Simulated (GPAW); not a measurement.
# Screening of a field by 1T-MnSe2 monolayer, part 2 of 2

Aim: the dipole that a field along the normal induces in 1T-MnSe2 monolayer.

GPAW 26.7.0; GPAW, PAW setups; layer in a repeated cell with vacuum, relaxation of atoms and in-plane cell (the session's first sound run).

So far, upper work function (eV): step 3 (plane waves, PBE) 5.08.

### Step 6. In a field

Level of this step: GPAW, PAW setups; slab in vacuum (GPAW).

run.py

```python
import json
import numpy as np
from ase import Atoms
from gpaw import GPAW, PW
from gpaw.external import ConstantElectricField

slab = Atoms(
    ['Se', 'Mn', 'Se'],
    positions=[
        [1.74100, 1.00517, 8.00000],
        [-0.00000, -0.00000, 9.43866],
        [-0.00000, 2.01033, 10.87732]],
    cell=[[3.48199, 0.0, 0.0], [-1.741, 3.01549, 0.0], [0.0, 0.0, 18.8773]],
    pbc=[True, True, False],
    magmoms=[0.0, 4.0, 0.0])

slab.calc = GPAW(mode=PW(400), xc='PBE', kpts={'size': (9, 9, 1), 'gamma': True},
                 occupations={'name': 'fermi-dirac', 'width': 0.05}, nbands='160%',
                 convergence={'density': 1e-05}, maxiter=200,
                 poissonsolver={'dipolelayer': 'xy'},
                 external=ConstantElectricField(-0.05, [0, 0, 1]),
                 symmetry={'tolerance': 1e-3}, txt='slab.txt')
result = {}
energy = slab.get_potential_energy()
fermi = slab.calc.get_fermi_level()
v = slab.calc.get_electrostatic_potential().mean((0, 1)) - fermi
n = slab.calc.get_pseudo_density().mean((0, 1))
L = slab.cell[2, 2]
z = np.arange(len(v)) * L / len(v)
low, high = slab.positions[:, 2].min(), slab.positions[:, 2].max()
below, above = np.interp([low - 5.8, high + 5.8], z, v)
slopes = [np.interp(x, z, np.gradient(v, z)) for x in (low - 5.8, high + 5.8)]
eps = np.array([[slab.calc.get_eigenvalues(k, s) for k in range(len(slab.calc.get_ibz_k_points()))]
                for s in range(slab.calc.get_number_of_spins())]) - fermi
top, bottom = eps[eps < 0].max(), eps[eps > 0].min()
dipole = slab.get_dipole_moment()[2]
print(f'energy {energy:.4f} eV, Fermi level {fermi:.4f} eV, dipole {dipole:.5f} e A')
print(f'potential 5.8 A off the faces, from the Fermi level: lower {below:.4f} eV, upper {above:.4f} eV')
print(f'slope of the potential there: lower {slopes[0]:.5f}, upper {slopes[1]:.5f} eV/A')
print(f'nearest levels on the mesh: {top:.4f} and {bottom:.4f} eV')
print('magnetic moment', round(slab.get_magnetic_moment(), 3))
result.update(energy=energy, fermi=fermi, dipole=dipole, below=below, above=above, slopes=slopes, edges=[top, bottom],
              z=z.tolist(), v=v.tolist(), n=n.tolist(), positions=slab.positions.tolist(),
              forces=slab.get_forces(apply_constraint=False).tolist(), moments=slab.get_magnetic_moments().tolist())
json.dump(result, open('result.json', 'w'))
```

Launch:

```
OMP_NUM_THREADS=1 OPENBLAS_NUM_THREADS=1 python run.py
```

What it wrote:

```text
energy -18.0780 eV, Fermi level -1.5196 eV, dipole -0.01506 e A
potential 5.8 A off the faces, from the Fermi level: lower 4.9530 eV, upper 5.2127 eV
slope of the potential there: lower -0.00001, upper 0.00003 eV/A
nearest levels on the mesh: -0.0183 and 0.0973 eV
magnetic moment 2.808
```

Wall time 2.5 min (1 thread of INTEL XEON PLATINUM 8581C at 2.10GHz (Emerald Rapids), shared host); peak memory 0.35 GiB.

The electrostatic potential energy of an electron (without an applied field's), less the Fermi level, planar mean by z:

```
z (Å)  electrostatic potential energy of an electron (without an applied field's), less the Fermi level, planar mean (eV)
    0                                                                                                                5.08
    1                                                                                                                4.95
    2                                                                                                                4.95
    3                                                                                                                4.95
    4                                                                                                                4.95
    5                                                                                                                4.95
    6                                                                                                                4.82
    7                                                                                                                2.44
    8                                                                                                               -18.2
    9                                                                                                               -6.64
   10                                                                                                               -5.55
   11                                                                                                               -16.6
   12                                                                                                                3.43
   13                                                                                                                5.12
   14                                                                                                                5.21
   15                                                                                                                5.21
   16                                                                                                                5.21
   17                                                                                                                5.21
   18                                                                                                                5.21
```

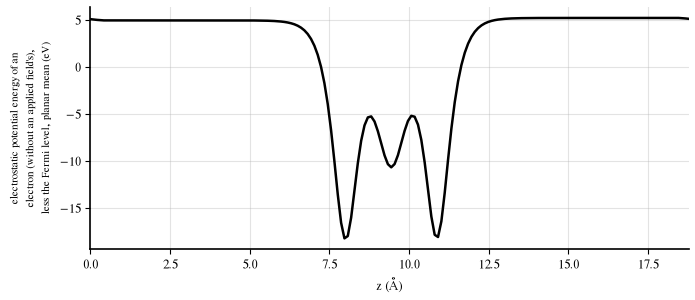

Electrostatic potential energy of an electron (without an applied field's), less the Fermi level, planar mean against z.

### Step 7. In a field

run.py: that of step 6 with these lines changed.

```diff
@@ -20,3 +20,3 @@
                  poissonsolver={'dipolelayer': 'xy'},
-                 external=ConstantElectricField(-0.05, [0, 0, 1]),
+                 external=ConstantElectricField(0.05, [0, 0, 1]),
                  symmetry={'tolerance': 1e-3}, txt='slab.txt')
```

What it wrote:

```text
energy -18.0780 eV, Fermi level -1.5196 eV, dipole 0.01506 e A
potential 5.8 A off the faces, from the Fermi level: lower 5.2127 eV, upper 4.9531 eV
slope of the potential there: lower -0.00003, upper 0.00001 eV/A
nearest levels on the mesh: -0.0183 and 0.0973 eV
magnetic moment 2.808
```

Run time: 2.5 min. Hardware: 1 thread; peak memory 0.35 GiB.

Electrostatic potential energy of an electron (without an applied field's), less the Fermi level, planar mean against z:

```
z (Å)  electrostatic potential energy of an electron (without an applied field's), less the Fermi level, planar mean (eV)
    0                                                                                                                5.08
    1                                                                                                                5.21
    2                                                                                                                5.21
    3                                                                                                                5.21
    4                                                                                                                5.21
    5                                                                                                                5.20
    6                                                                                                                5.08
    7                                                                                                                2.67
    8                                                                                                               -18.0
    9                                                                                                               -6.60
   10                                                                                                               -5.61
   11                                                                                                               -16.8
   12                                                                                                                3.20
   13                                                                                                                4.86
   14                                                                                                                4.95
   15                                                                                                                4.95
   16                                                                                                                4.95
   17                                                                                                                4.95
   18                                                                                                                4.95
```

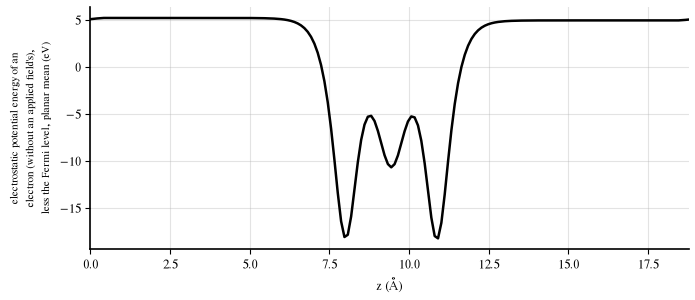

Electrostatic potential energy of an electron (without an applied field's), less the Fermi level, planar mean, plotted against z.

### Step 8. Field on

run.py: that of step 7 with these lines changed.

```diff
@@ -20,3 +20,3 @@
                  poissonsolver={'dipolelayer': 'xy'},
-                 external=ConstantElectricField(0.05, [0, 0, 1]),
+                 external=ConstantElectricField(0.1, [0, 0, 1]),
                  symmetry={'tolerance': 1e-3}, txt='slab.txt')
```

What it wrote:

```text
energy -18.0791 eV, Fermi level -1.5200 eV, dipole 0.03012 e A
potential 5.8 A off the faces, from the Fermi level: lower 5.3431 eV, upper 4.8237 eV
slope of the potential there: lower -0.00004, upper 0.00000 eV/A
nearest levels on the mesh: -0.0183 and 0.0973 eV
magnetic moment 2.808
```

Elapsed: 2.4 min, on 1 thread; peak memory 0.35 GiB.

Electrostatic potential energy of an electron (without an applied field's), less the Fermi level, planar mean against z:

```
z (Å)  electrostatic potential energy of an electron (without an applied field's), less the Fermi level, planar mean (eV)
    0                                                                                                                5.08
    1                                                                                                                5.34
    2                                                                                                                5.34
    3                                                                                                                5.34
    4                                                                                                                5.34
    5                                                                                                                5.33
    6                                                                                                                5.20
    7                                                                                                                2.78
    8                                                                                                               -17.9
    9                                                                                                               -6.58
   10                                                                                                               -5.64
   11                                                                                                               -16.8
   12                                                                                                                3.09
   13                                                                                                                4.74
   14                                                                                                                4.82
   15                                                                                                                4.82
   16                                                                                                                4.82
   17                                                                                                                4.82
   18                                                                                                                4.82
```

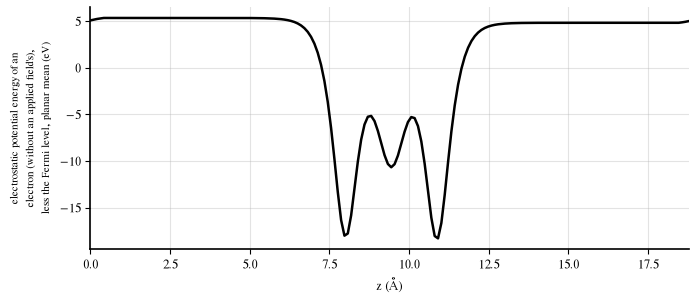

Electrostatic potential energy of an electron (without an applied field's), less the Fermi level, planar mean against z.

The dipole is now 0.0301 e Å, against 3.2e-4 in the run without a field.

### Step 9. In a field

run.py: that of step 8 with these lines changed.

```diff
@@ -20,3 +20,3 @@
                  poissonsolver={'dipolelayer': 'xy'},
-                 external=ConstantElectricField(0.1, [0, 0, 1]),
+                 external=ConstantElectricField(0.2, [0, 0, 1]),
                  symmetry={'tolerance': 1e-3}, txt='slab.txt')
```

What it wrote:

```text
energy -18.0836 eV, Fermi level -1.5214 eV, dipole 0.06026 e A
potential 5.8 A off the faces, from the Fermi level: lower 5.6050 eV, upper 4.5661 eV
slope of the potential there: lower -0.00005, upper -0.00001 eV/A
nearest levels on the mesh: -0.0183 and 0.0973 eV
magnetic moment 2.808
```

The job ended after 2.5 min (1 thread; peak memory 0.35 GiB).

The dipole is now 0.0603 e Å, against 3.2e-4 in the run without a field.

### Step 10. Field on

run.py: that of step 9 with these lines changed.

```diff
@@ -20,3 +20,3 @@
                  poissonsolver={'dipolelayer': 'xy'},
-                 external=ConstantElectricField(0.2, [0, 0, 1]),
+                 external=ConstantElectricField(0.3, [0, 0, 1]),
                  symmetry={'tolerance': 1e-3}, txt='slab.txt')
```

What it wrote:

```text
energy -18.0911 eV, Fermi level -1.5238 eV, dipole 0.09042 e A
potential 5.8 A off the faces, from the Fermi level: lower 5.8685 eV, upper 4.3098 eV
slope of the potential there: lower -0.00007, upper -0.00002 eV/A
nearest levels on the mesh: -0.0183 and 0.0973 eV
magnetic moment 2.808
```

Run time: 2.5 min. Hardware: 1 thread; peak memory 0.35 GiB.

Table of electrostatic potential energy of an electron (without an applied field's), less the Fermi level, planar mean by z:

```
z (Å)  electrostatic potential energy of an electron (without an applied field's), less the Fermi level, planar mean (eV)
    0                                                                                                                5.09
    1                                                                                                                5.87
    2                                                                                                                5.87
    3                                                                                                                5.87
    4                                                                                                                5.87
    5                                                                                                                5.86
    6                                                                                                                5.72
    7                                                                                                                3.22
    8                                                                                                               -17.7
    9                                                                                                               -6.50
   10                                                                                                               -5.75
   11                                                                                                               -17.1
   12                                                                                                                2.63
   13                                                                                                                4.23
   14                                                                                                                4.31
   15                                                                                                                4.31
   16                                                                                                                4.31
   17                                                                                                                4.31
   18                                                                                                                4.31
```

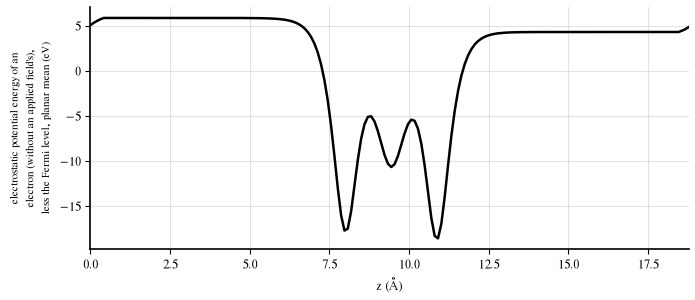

Electrostatic potential energy of an electron (without an applied field's), less the Fermi level, planar mean against z.

The dipole is now 0.0904 e Å, against 3.2e-4 in the run without a field.

### Step 11. The series

The members are put on one axis.

This step: induced dipole against applied field (GPAW 26.7.0).

Dipole along the normal against field:

```
field (V/Å)  dipole along the normal (e·Å)
     -0.200                        -0.0603
     -0.100                        -0.0301
     -0.050                        -0.0151
      0.000                         3.2e-4
      0.050                         0.0151
      0.100                         0.0301
      0.200                         0.0603
      0.300                         0.0904
```

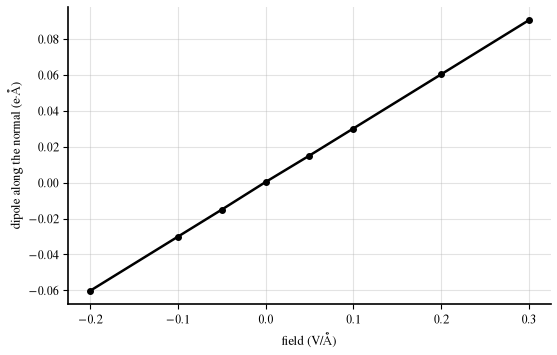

Dipole along the normal against field.

### Step 12. Results

| Item | Value |
| --- | --- |
| work function, both faces | 5.08 eV |
| dipole along the normal | 3.2e-4 e Å, near the numerical noise |
| induced dipole per field | 0.301 e Å per V/Å |
| out-of-plane polarisability per area, α/(ε0 A) | 5.19 Å |

What this shows: The field induces 0.301 e Å per V/Å, a polarisable thickness α/(ε0 A) of 5.19 Å beside 2.88 Å between the outermost nuclei. A perfect conductor would give the distance between its two image planes; a dielectric of thickness t gives t(1 - 1/ε). The induced dipole is linear in the field over this range. The small printed dipole stands for a step of -5.5 meV from the lower to the upper face, and the probes find -3.3 meV; values this small are near the numerical noise of both. One magnetic start was tried; another order may lie lower. The layer's cell and atoms come from the relaxation; spin-orbit coupling and temperature are left out.

[Logs are printed without paths, hosts, clocks, repeated set-up lines and the standing remarks that a program may print on its own settings, such as how far it seeks lower states.]

[Hosts, paths, dates, database ids (printed as entryN), source tags and the programs' standing remarks are cut or masked in the printed files.]
